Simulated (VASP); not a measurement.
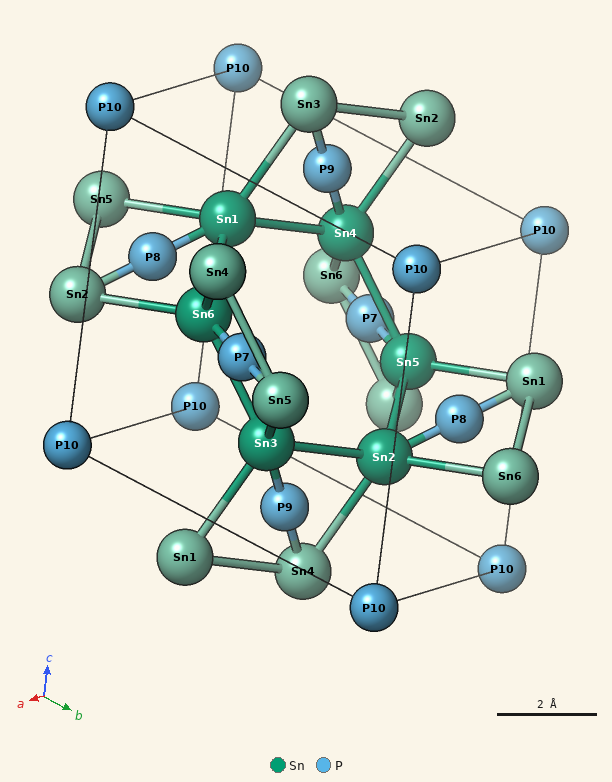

Figure 1. The structure as given in the input (ball-and-stick view of the cell of the calculation, seen slightly off an axis; neighbours outside the cell are drawn fainter; atoms are numbered from 1 in the order of the input).

# Geometry relaxation, with input and output: Sn$_{3}$P$_{2}$ (part 1 of 7)

Sn$_{3}$P$_{2}$ (Im-3, 10 atoms in the cell), computed with Kohn-Sham DFT of a periodic cell, PBE, VASP PAW PBE potentials, recommended, no spin polarisation (VASP 6.6.1).

The structure was built on a prototype by a generator; it need not be a known phase. The run did not end well.

### INCAR
```
PREC = Normal ; ENCUT = 520
EDIFF = 1E-4 ; ISMEAR = 0
SIGMA = 0.15 ; LREAL = Auto
LASPH = True ; NELM = 60
ALGO = Fast ; ISIF = 3
LWAVE = False ; LCHARG = False
GGA = PE ; IBRION = 2
NSW = 24 ; EDIFFG = -0.08
```

### KPOINTS
```
Automatic mesh
0
Gamma
  3 3 3
```

### POSCAR
```
Sn3P2
1.0
   -4.0789319600      4.0789319600      4.0789319600
    4.0789319600     -4.0789319600      4.0789319600
    4.0789319600      4.0789319600     -4.0789319600
Sn P
6 4
Direct
    0.5000000000      0.2145923500      0.7145923500
    0.5000000000      0.7854076500      0.2854076500
    0.7145923500      0.5000000000      0.2145923500
    0.2854076500      0.5000000000      0.7854076500
    0.2145923500      0.7145923500      0.5000000000
    0.7854076500      0.2854076500      0.5000000000
    0.0000000000      0.5000000000      0.5000000000
    0.5000000000      0.0000000000      0.5000000000
    0.5000000000      0.5000000000      0.0000000000
    0.0000000000      0.0000000000      0.0000000000
```

Hardware: 1 thread of Intel Xeon (Granite Rapids), 64 GiB of memory available, shared host.

Launched with:
```bash
cat potpaw_PBE.64/Sn_d/POTCAR potpaw_PBE.64/P/POTCAR > POTCAR
mpirun -np 1 vasp_std > vasp.out
```

### OSZICAR
```
N       E                     dE             d eps       ncg     rms          rms(c)
DAV:   1     0.135053244850E+04    0.13505E+04   -0.49541E+04   538   0.227E+03
DAV:   2     0.248401935897E+03   -0.11021E+04   -0.10795E+04   496   0.679E+02
DAV:   3     0.251607067525E+02   -0.22324E+03   -0.21796E+03   576   0.244E+02
DAV:   4     0.772616232868E+01   -0.17435E+02   -0.17139E+02   576   0.735E+01
DAV:   5     0.701505358042E+01   -0.71111E+00   -0.70922E+00   672   0.139E+01    0.267E+01
RMM:   6     0.120112318608E+02    0.49962E+01   -0.87592E+00   570   0.113E+01    0.161E+01
RMM:   7     0.117023755350E+02   -0.30886E+00   -0.71389E+00   578   0.731E+00    0.120E+01
RMM:   8     0.131849326168E+02    0.14826E+01   -0.35748E+00   625   0.629E+00    0.550E+00
RMM:   9     0.128903567547E+02   -0.29458E+00   -0.17501E+00   594   0.440E+00    0.442E+00
RMM:  10     0.134665820065E+02    0.57623E+00   -0.64395E-01   589   0.206E+00    0.180E+00
RMM:  11     0.135468732148E+02    0.80291E-01   -0.11443E-01   583   0.148E+00    0.573E-01
RMM:  12     0.135412002878E+02   -0.56729E-02   -0.39531E-02   681   0.728E-01    0.745E-01
RMM:  13     0.135507557566E+02    0.95555E-02   -0.13151E-02   553   0.380E-01    0.177E-01
RMM:  14     0.135507568179E+02    0.10613E-05   -0.39143E-03   605   0.212E-01    0.117E-01
RMM:  15     0.135507218184E+02   -0.34999E-04   -0.51468E-04   457   0.964E-02
   1 F= 0.13550722E+02 E0= 0.13598263E+02  d E =0.135507E+02
       N       E                     dE             d eps       ncg     rms          rms(c)
DAV:   1    -0.143050525444E+04   -0.14441E+04   -0.21181E+04   724   0.221E+02    0.147E+02
RMM:   2    -0.439548935740E+03    0.99096E+03   -0.29716E+03   695   0.233E+02    0.891E+01
RMM:   3     0.153493206858E+03    0.59304E+03   -0.57930E+02   583   0.141E+02    0.151E+01
RMM:   4     0.139596292192E+03   -0.13897E+02   -0.16754E+02   629   0.609E+01    0.129E+01
RMM:   5     0.132988491808E+03   -0.66078E+01   -0.60320E+01   668   0.343E+01    0.982E+00
RMM:   6     0.127604854402E+03   -0.53836E+01   -0.35246E+01   632   0.221E+01    0.640E+00
RMM:   7     0.127431764972E+03   -0.17309E+00   -0.28861E+01   660   0.163E+01    0.350E+00
RMM:   8     0.124035990911E+03   -0.33958E+01   -0.27098E+01   635   0.129E+01    0.208E+00
RMM:   9     0.122347548161E+03   -0.16884E+01   -0.91033E+00   749   0.101E+01    0.298E+00
RMM:  10     0.121325133832E+03   -0.10224E+01   -0.17023E+01   600   0.823E+00    0.344E+00
RMM:  11     0.119486204894E+03   -0.18389E+01   -0.18190E+01   604   0.757E+00    0.222E+00
RMM:  12     0.118021603575E+03   -0.14646E+01   -0.14316E+01   659   0.626E+00    0.191E+00
RMM:  13     0.116934372736E+03   -0.10872E+01   -0.99549E+00   609   0.588E+00    0.125E+00
RMM:  14     0.115827055653E+03   -0.11073E+01   -0.86541E+00   640   0.563E+00    0.648E-01
RMM:  15     0.114625120182E+03   -0.12019E+01   -0.69427E+00   749   0.492E+00    0.109E+00
RMM:  16     0.114399193534E+03   -0.22593E+00   -0.17352E+00   638   0.491E+00    0.143E+00
RMM:  17     0.113865404962E+03   -0.53379E+00   -0.38798E+00   524   0.435E+00    0.165E+00
RMM:  18     0.113411703694E+03   -0.45370E+00   -0.32494E+00   568   0.392E+00    0.182E+00
RMM:  19     0.113246163590E+03   -0.16554E+00    0.75691E-02   483   0.398E+00    0.221E+00
RMM:  20     0.112856711319E+03   -0.38945E+00   -0.36215E+00   472   0.347E+00    0.255E+00
RMM:  21     0.112469525395E+03   -0.38719E+00   -0.34372E+00   540   0.330E+00    0.271E+00
RMM:  22     0.112134751361E+03   -0.33477E+00   -0.34050E+00   485   0.308E+00    0.287E+00
RMM:  23     0.111859986957E+03   -0.27476E+00   -0.28055E+00   472   0.293E+00    0.310E+00
RMM:  24     0.111642033364E+03   -0.21795E+00   -0.24376E+00   711   0.299E+00    0.274E+00
RMM:  25     0.111453315834E+03   -0.18872E+00   -0.20735E+00   659   0.283E+00    0.252E+00
RMM:  26     0.111306804796E+03   -0.14651E+00   -0.18109E+00   595   0.269E+00    0.219E+00
RMM:  27     0.111343993153E+03    0.37188E-01   -0.13374E+00   916   0.365E+00    0.199E+00
RMM:  28     0.111179612011E+03   -0.16438E+00   -0.15743E+00   668   0.274E+00    0.841E-01
RMM:  29     0.111037028913E+03   -0.14258E+00   -0.15031E+00   626   0.251E+00    0.590E-01
RMM:  30     0.110948619258E+03   -0.88410E-01   -0.10973E+00   553   0.244E+00    0.586E-01
RMM:  31     0.110887898926E+03   -0.60720E-01   -0.10295E+00   718   0.254E+00    0.559E-01
RMM:  32     0.110833092995E+03   -0.54806E-01   -0.91727E-01   844   0.262E+00    0.119E+00
RMM:  33     0.110766750670E+03   -0.66342E-01   -0.66518E-01   542   0.232E+00    0.102E+00
RMM:  34     0.110712938145E+03   -0.53813E-01   -0.70349E-01   650   0.234E+00    0.142E+00
RMM:  35     0.110655193268E+03   -0.57745E-01   -0.62553E-01   512   0.221E+00    0.133E+00
RMM:  36     0.110619859179E+03   -0.35334E-01   -0.55605E-01   631   0.232E+00    0.156E+00
RMM:  37     0.110572406162E+03   -0.47453E-01   -0.39720E-01   522   0.217E+00    0.149E+00
RMM:  38     0.110530113722E+03   -0.42292E-01   -0.45424E-01   545   0.210E+00    0.158E+00
RMM:  39     0.110468336970E+03   -0.61777E-01   -0.63654E-01   496   0.202E+00    0.146E+00
RMM:  40     0.110429093057E+03   -0.39244E-01   -0.44101E-01   439   0.195E+00    0.146E+00
RMM:  41     0.110381445847E+03   -0.47647E-01   -0.54246E-01   453   0.192E+00    0.153E+00
RMM:  42     0.110349789091E+03   -0.31657E-01   -0.36761E-01   313   0.188E+00    0.155E+00
RMM:  43     0.110308901366E+03   -0.40888E-01   -0.45088E-01   321   0.185E+00    0.153E+00
RMM:  44     0.110253445931E+03   -0.55455E-01   -0.35512E-01   594   0.192E+00    0.120E+00
RMM:  45     0.110195318834E+03   -0.58127E-01   -0.42359E-01   526   0.185E+00    0.102E+00
RMM:  46     0.110158432453E+03   -0.36886E-01   -0.32068E-01   495   0.177E+00    0.989E-01
RMM:  47     0.110157360462E+03   -0.10720E-02   -0.25727E-01   531   0.179E+00    0.115E+00
RMM:  48     0.110133739218E+03   -0.23621E-01   -0.28805E-01   449   0.173E+00    0.117E+00
RMM:  49     0.110119199480E+03   -0.14540E-01   -0.21805E-01   425   0.169E+00    0.120E+00
RMM:  50     0.110092228937E+03   -0.26971E-01   -0.25611E-01   409   0.166E+00    0.120E+00
RMM:  51     0.110074825636E+03   -0.17403E-01   -0.18658E-01   437   0.165E+00    0.122E+00
RMM:  52     0.110066650883E+03   -0.81748E-02   -0.20064E-01   488   0.165E+00    0.138E+00
RMM:  53     0.110053582763E+03   -0.13068E-01   -0.17234E-01   420   0.161E+00    0.140E+00
RMM:  54     0.110022967028E+03   -0.30616E-01   -0.20037E-01   469   0.162E+00    0.130E+00
RMM:  55     0.109988205340E+03   -0.34762E-01   -0.21363E-01   469   0.161E+00    0.124E+00
RMM:  56     0.109976537808E+03   -0.11668E-01   -0.15404E-01   461   0.158E+00    0.129E+00
RMM:  57     0.109872732956E+03   -0.10380E+00   -0.36502E-01   674   0.180E+00    0.964E-01
RMM:  58     0.109882072053E+03    0.93391E-02   -0.41377E-02   498   0.154E+00    0.104E+00
RMM:  59     0.109866197706E+03   -0.15874E-01   -0.22188E-01   441   0.150E+00    0.103E+00
RMM:  60     0.109856511659E+03   -0.96860E-02   -0.10974E-01   427   0.147E+00
   2 F= 0.10985651E+03 E0= 0.10987491E+03  d E =0.963058E+02
       N       E                     dE             d eps       ncg     rms          rms(c)
DAV:   1    -0.272819108457E+02   -0.13715E+03   -0.30392E+03   696   0.220E+02    0.381E+01
RMM:   2    -0.946191328379E+01    0.17820E+02   -0.17682E+02   540   0.625E+01    0.225E+01
RMM:   3    -0.179567478391E+01    0.76662E+01   -0.86059E+01   640   0.412E+01    0.111E+01
RMM:   4    -0.982753700137E+01   -0.80319E+01   -0.32943E+01   577   0.249E+01    0.121E+01
RMM:   5    -0.699768963446E+01    0.28298E+01   -0.73750E+00   644   0.106E+01    0.121E+01
RMM:   6    -0.482126550079E+01    0.21764E+01   -0.13128E+00   624   0.485E+00    0.997E+00
RMM:   7    -0.871254772055E+01   -0.38913E+01   -0.31427E+00   628   0.981E+00    0.879E+00
RMM:   8    -0.507693381880E+01    0.36356E+01   -0.59247E-01   659   0.306E+00    0.826E+00
RMM:   9    -0.402082565585E+01    0.10561E+01   -0.18452E+00   573   0.187E+00    0.704E+00
RMM:  10    -0.230427983597E+01    0.17165E+01   -0.21561E-01   546   0.102E+00    0.259E+00
RMM:  11    -0.240174453375E+01   -0.97465E-01   -0.40517E-02   606   0.653E-01    0.354E+00
RMM:  12    -0.227106120363E+01    0.13068E+00   -0.18031E-02   587   0.560E-01    0.306E-01
RMM:  13    -0.231977846581E+01   -0.48717E-01   -0.10785E-02   579   0.292E-01    0.222E+00
RMM:  14    -0.228093292900E+01    0.38846E-01   -0.70505E-03   496   0.167E-01    0.840E-01
RMM:  15    -0.227856651962E+01    0.23664E-02   -0.78134E-04   407   0.133E-01    0.399E-01
RMM:  16    -0.227743652064E+01    0.11300E-02   -0.54165E-04   433   0.648E-02    0.185E-01
RMM:  17    -0.227730610025E+01    0.13042E-03   -0.12709E-04   306   0.376E-02    0.858E-02
RMM:  18    -0.227734320577E+01   -0.37106E-04   -0.33402E-05   272   0.198E-02
   3 F= -.22773432E+01 E0= -.20538279E+01  d E =-.158281E+02
       N       E                     dE             d eps       ncg     rms          rms(c)
DAV:   1     0.692950789484E+03    0.69523E+03   -0.24049E+04   712   0.214E+02    0.169E+02
RMM:   2     0.152247135316E+04    0.82952E+03   -0.22914E+03   576   0.137E+02    0.178E+02
RMM:   3     0.164630381334E+04    0.12383E+03   -0.45133E+02   504   0.552E+01    0.157E+02
RMM:   4     0.165856619870E+04    0.12262E+02   -0.64283E+01   540   0.194E+01    0.145E+02
RMM:   5     0.164710580238E+04   -0.11460E+02   -0.39199E+01   563   0.122E+01    0.597E+01
RMM:   6     0.172253037629E+04    0.75425E+02   -0.18184E+02   679   0.332E+01    0.830E+01
RMM:   7     0.174337315884E+04    0.20843E+02   -0.19785E+01   556   0.699E+00    0.631E+01
RMM:   8     0.177125312811E+04    0.27880E+02   -0.19665E+00   559   0.332E+00    0.623E+01
RMM:   9     0.174475428529E+04   -0.26499E+02   -0.45022E-01   577   0.347E+00    0.848E+01
RMM:  10     0.174476948675E+04    0.15201E-01   -0.14399E+02   714   0.159E+01    0.771E+01
RMM:  11     0.177322625702E+04    0.28457E+02   -0.28564E+00   568   0.379E+00    0.730E+01
RMM:  12     0.179210962835E+04    0.18883E+02   -0.32142E+00   557   0.301E+00    0.598E+01
RMM:  13     0.176432209250E+04   -0.27788E+02   -0.81023E+00   540   0.440E+00    0.438E+01
RMM:  14     0.177991312255E+04    0.15591E+02   -0.22597E+01   674   0.489E+00    0.549E+01
RMM:  15     0.178696117855E+04    0.70481E+01   -0.78152E+00   647   0.358E+00    0.607E+01
RMM:  16     0.179684657254E+04    0.98854E+01   -0.24286E+00   668   0.268E+00    0.420E+01
RMM:  17     0.180110445046E+04    0.42579E+01   -0.71859E+00   636   0.201E+00    0.360E+01
RMM:  18     0.179658066425E+04   -0.45238E+01   -0.79762E-01   580   0.192E+00    0.366E+01
RMM:  19     0.180688100320E+04    0.10300E+02   -0.32028E+00   629   0.194E+00    0.257E+01
RMM:  20     0.180264083570E+04   -0.42402E+01   -0.12312E+00   671   0.181E+00    0.339E+01
RMM:  21     0.180184634258E+04   -0.79449E+00   -0.79519E-02   635   0.107E+00    0.302E+01
RMM:  22     0.180237804675E+04    0.53170E+00   -0.30478E-01   629   0.487E-01    0.353E+01
RMM:  23     0.180268110139E+04    0.30305E+00    0.33584E-01   646   0.688E-01    0.199E+01
RMM:  24     0.180389821660E+04    0.12171E+01   -0.66321E-01   794   0.180E+00    0.112E+01
RMM:  25     0.180461896922E+04    0.72075E+00   -0.49174E-01   686   0.105E+00    0.107E+01
RMM:  26     0.180504553573E+04    0.42657E+00   -0.82323E-01   677   0.809E-01    0.276E+01
RMM:  27     0.180563757801E+04    0.59204E+00   -0.67001E-01   678   0.959E-01    0.938E+00
RMM:  28     0.180597182237E+04    0.33424E+00   -0.76152E-01   622   0.746E-01    0.136E+01
RMM:  29     0.180681733871E+04    0.84552E+00   -0.55754E-01   632   0.407E-01    0.115E+01
RMM:  30     0.180593055127E+04   -0.88679E+00   -0.49171E-01   663   0.575E-01    0.308E+01
RMM:  31     0.180632775240E+04    0.39720E+00   -0.36274E-01   828   0.128E+00    0.238E+01
RMM:  32     0.180632039700E+04   -0.73554E-02   -0.36025E-01   729   0.785E-01    0.246E+01
RMM:  33     0.180687631531E+04    0.55592E+00   -0.23773E-01   652   0.255E-01    0.242E+01
RMM:  34     0.180752394733E+04    0.64763E+00   -0.11345E-01   676   0.368E-01    0.794E+00
RMM:  35     0.180633634914E+04   -0.11876E+01   -0.22670E-01   832   0.112E+00    0.265E+01
RMM:  36     0.180738146827E+04    0.10451E+01   -0.10504E-01   769   0.755E-01    0.380E+00
RMM:  37     0.180646294742E+04   -0.91852E+00   -0.89312E-02   706   0.663E-01    0.224E+01
RMM:  38     0.180731369542E+04    0.85075E+00   -0.59399E-02   674   0.551E-01    0.343E+00
RMM:  39     0.180666504614E+04   -0.64865E+00   -0.64195E-02   683   0.583E-01    0.166E+01
RMM:  40     0.180714508584E+04    0.48004E+00   -0.34157E-02   652   0.427E-01    0.451E+00
RMM:  41     0.180679559964E+04   -0.34949E+00   -0.47287E-02   681   0.512E-01    0.949E+00
RMM:  42     0.180697156900E+04    0.17597E+00   -0.22363E-02   647   0.374E-01    0.276E+00
RMM:  43     0.180683917055E+04   -0.13240E+00   -0.30723E-02   649   0.358E-01    0.336E+00
RMM:  44     0.180686328818E+04    0.24118E-01   -0.98834E-03   642   0.207E-01    0.101E+00
RMM:  45     0.180684861465E+04   -0.14674E-01   -0.14811E-02   492   0.112E-01    0.790E-01
RMM:  46     0.180684101531E+04   -0.75993E-02   -0.10840E-02   519   0.111E-01    0.805E-01
RMM:  47     0.180684006433E+04   -0.95098E-03   -0.10301E-02   476   0.834E-02    0.852E-01
RMM:  48     0.180683928851E+04   -0.77582E-03   -0.73453E-03   457   0.652E-02    0.124E+00
RMM:  49     0.180683911106E+04   -0.17745E-03   -0.84247E-03   472   0.879E-02    0.118E+00
RMM:  50     0.180683901464E+04   -0.96413E-04   -0.32785E-03   508   0.107E-01    0.133E+00
RMM:  51     0.180684041772E+04    0.14031E-02   -0.10530E-02   511   0.840E-02    0.207E+00
RMM:  52     0.180684171921E+04    0.13015E-02   -0.96117E-03   612   0.148E-01    0.106E+00
RMM:  53     0.180683956971E+04   -0.21495E-02   -0.91215E-03   510   0.682E-02    0.670E-01
RMM:  54     0.180683687276E+04   -0.26970E-02   -0.64521E-03   478   0.832E-02    0.474E-01
RMM:  55     0.180683603526E+04   -0.83750E-03   -0.54837E-03   488   0.639E-02    0.918E-01
RMM:  56     0.180683782270E+04    0.17874E-02   -0.53880E-03   496   0.861E-02    0.257E-01
RMM:  57     0.180683514667E+04   -0.26760E-02   -0.55359E-03   515   0.816E-02    0.347E-01
RMM:  58     0.180683528575E+04    0.13907E-03   -0.64074E-03   452   0.677E-02    0.700E-01
RMM:  59     0.180683559496E+04    0.30921E-03   -0.30134E-03   496   0.906E-02    0.207E-01
RMM:  60     0.180683402241E+04   -0.15726E-02   -0.40810E-03   474   0.690E-02
   4 F= 0.18068340E+04 E0= 0.18073693E+04  d E =0.180911E+04
       N       E                     dE             d eps       ncg     rms          rms(c)
DAV:   1    -0.822573436626E+03   -0.26294E+04   -0.30691E+04   736   0.849E+02    0.291E+02
RMM:   2     0.149878661917E+04    0.23214E+04    0.80037E+02   623   0.627E+02    0.218E+02
RMM:   3     0.216813863033E+04    0.66935E+03   -0.20250E+03   794   0.264E+02    0.108E+02
RMM:   4     0.241139023512E+04    0.24325E+03   -0.15578E+03   885   0.138E+02    0.399E+02
RMM:   5     0.230771065468E+04   -0.10368E+03   -0.95588E+02   887   0.901E+01    0.787E+02
RMM:   6     0.218165067562E+04   -0.12606E+03   -0.15694E+03   902   0.138E+02    0.156E+03
RMM:   7     0.200297506438E+04   -0.17868E+03   -0.14158E+03   893   0.111E+02    0.258E+03
RMM:   8     0.197985278112E+04   -0.23122E+02   -0.26453E+02   902   0.758E+01    0.288E+03
RMM:   9     0.196025904897E+04   -0.19594E+02   -0.23145E+02   899   0.586E+01    0.313E+03
RMM:  10     0.196331180953E+04    0.30528E+01   -0.26475E+01   871   0.483E+01    0.314E+03
RMM:  11     0.196491621564E+04    0.16044E+01   -0.15304E+01   863   0.430E+01    0.301E+03
RMM:  12     0.198718330659E+04    0.22267E+02   -0.18368E+01   852   0.421E+01    0.270E+03
RMM:  13     0.201833170634E+04    0.31148E+02    0.16467E+00   894   0.384E+01    0.248E+03
RMM:  14     0.201689869253E+04   -0.14330E+01   -0.53089E+00   884   0.340E+01    0.247E+03
RMM:  15     0.202119437346E+04    0.42957E+01   -0.54352E+00   905   0.320E+01    0.246E+03
RMM:  16     0.204700362659E+04    0.25809E+02   -0.50184E+01   871   0.394E+01    0.196E+03
RMM:  17     0.206048343880E+04    0.13480E+02   -0.22915E+01   893   0.347E+01    0.174E+03
RMM:  18     0.207447413598E+04    0.13991E+02   -0.14820E+01   883   0.325E+01    0.155E+03
RMM:  19     0.208821316306E+04    0.13739E+02   -0.60138E+00   891   0.300E+01    0.145E+03
RMM:  20     0.211299355422E+04    0.24780E+02    0.55352E-01   886   0.289E+01    0.134E+03
RMM:  21     0.216790614616E+04    0.54913E+02   -0.33691E+01   899   0.337E+01    0.107E+03
```

Time and hardware: the PBE cell relaxation behind this (10 atoms in its input) lasted 22 min of wall time on one MPI rank of Intel Xeon 6975P-C (Granite Rapids). The machine was shared with other jobs.
